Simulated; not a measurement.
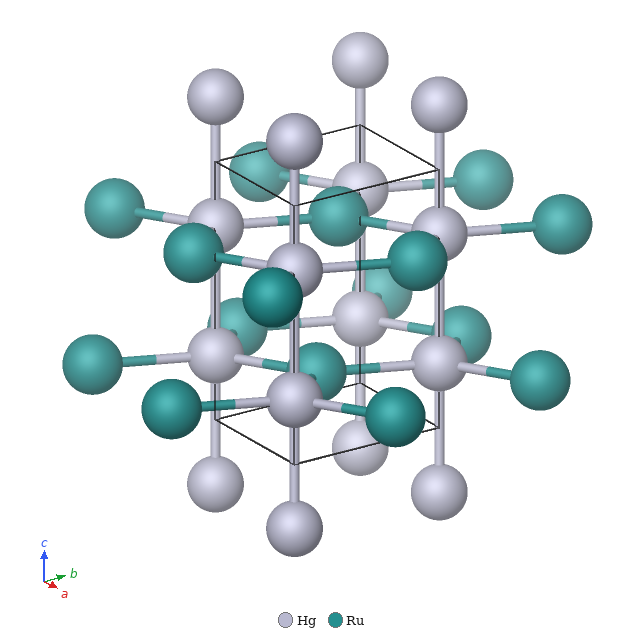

Ball-and-stick representation of a periodic structure, projected slightly off an axis. The box is the conventional unit cell; atoms on or close to its faces, edges and corners are drawn wherever they repeat. Every bond is drawn to its end, so some atoms lie outside the box. Cell: a = 4.50 Å, b = 4.50 Å, c = 5.23 Å, α = 90.00°, β = 90.00°, γ = 120.00°.

Starting structure: a structure type filled with these elements by a generator (whether the compound takes this form wasn't checked). Earlier steps of the study, as a rule a relaxation of our own, may have changed the cell and positions, so they can lie some per cent off the listed ones. The program was used for an electronic-structure calculation on it.

Question: Give a description of the structure.

Answer: The structure is one of HgRu. The symmetry is that of P6_3/mmc (No. 194), on a primitive hexagonal lattice. Content of the cell: 2 Hg, 2 Ru (Z = 2). Each Hg atom is coordinated by three Ru and two Hg in a trigonal bipyramidal arrangement (about 2.6 Å to Ru, 2.6 Å to Hg). Each Ru is bonded to three Hg in a trigonal planar arrangement at about 2.6 Å. The bonds build a three-dimensional framework.

All computed values are from the program, DFT PBE+D3(BJ), scalar-relativistic, plane waves, PAW. Settings: wavefunction cutoff 420 eV, a 12×12×10 k-point mesh, Gaussian smearing of 0.1 eV, collinear spins.

Question: Which atoms carry magnetic moments in this run, and how do they order?

Answer: The state reached is ferromagnetic. Sizes: Ru 1.5 μB; net moment 3.4 μB in the run's cell of 4 atoms.

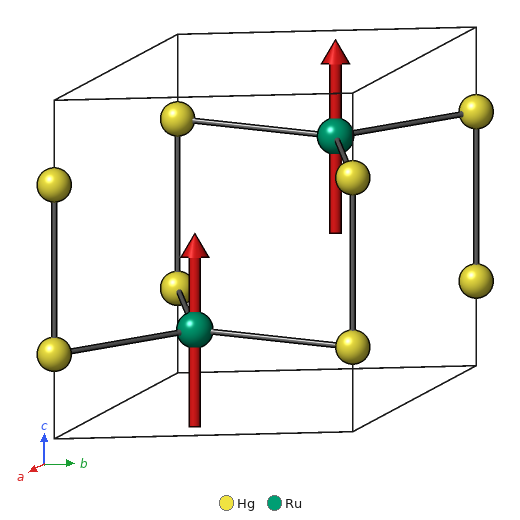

Site moments above 0.25 μB as arrows, small induced ones on non-metal atoms left out (red along the largest or up, blue against, purple across). The run's cell of 4 atoms is drawn.

Question: Classify it as metallic or gapped, with the value.

Answer: A metal: bands cross the Fermi level.

Question: Give the Bader charge of each element.

Answer: Hg -0.15 e; Ru +0.15 e.

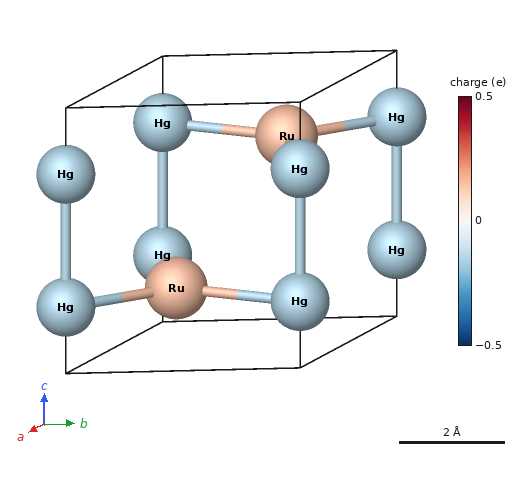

The atoms coloured by those charges. The run's cell of 4 atoms is drawn.

Question: Is the structure relaxed at this level of theory?

Answer: Yes. All forces vanish to within 0.01 eV/Å. The pressure is 0.0 GPa, close to zero.

Time and hardware: the run behind this (4 atoms in its input, 3 SCF iterations) took 5.1 min on one thread of Intel Xeon at 2.5 GHz (Skylake/Cascade Lake), with a peak memory of 0.91 GiB. The command was `dft run input.yaml --threads 1 --pin off --max-ram 2560MiB --backend cpu --events-out ev --progress --plain --runs-dir out`. The host was shared with other jobs. The program was a development build.
